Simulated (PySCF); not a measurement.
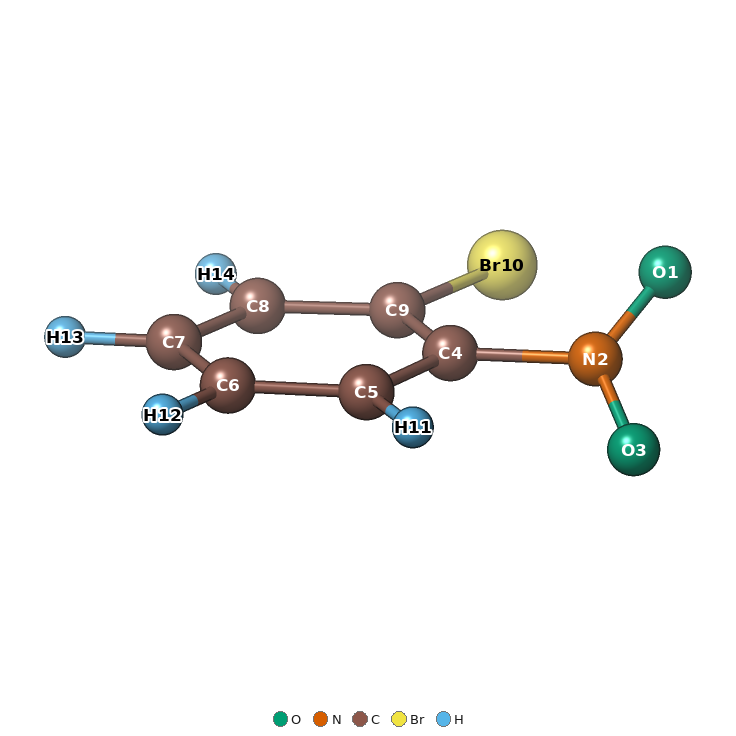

Atoms fade into the background with distance from the viewer. The geometry was computed by an optimisation with PBE0-D3(BJ)/def2-SVP. No frequency run is at hand to confirm it as a minimum.

Q: What is the conformation of the ring C4–C5–C6–C7–C8–C9?

A: It is planar. The Cremer–Pople amplitude Q is 0.02 Å.

Q: Give the torsion angles round the ring, beginning with the bond from its second to its third atom.

A: 1°, 0°, −1°, 1°, 1°, −2°.

Time and hardware: the PBE0-D3(BJ)/def2-SVP geometry optimisation behind this (14 atoms in its input) took 4.8 min of wall time on one thread of Arm Neoverse V1, with a peak memory of 0.83 GiB. The host was shared with other jobs.
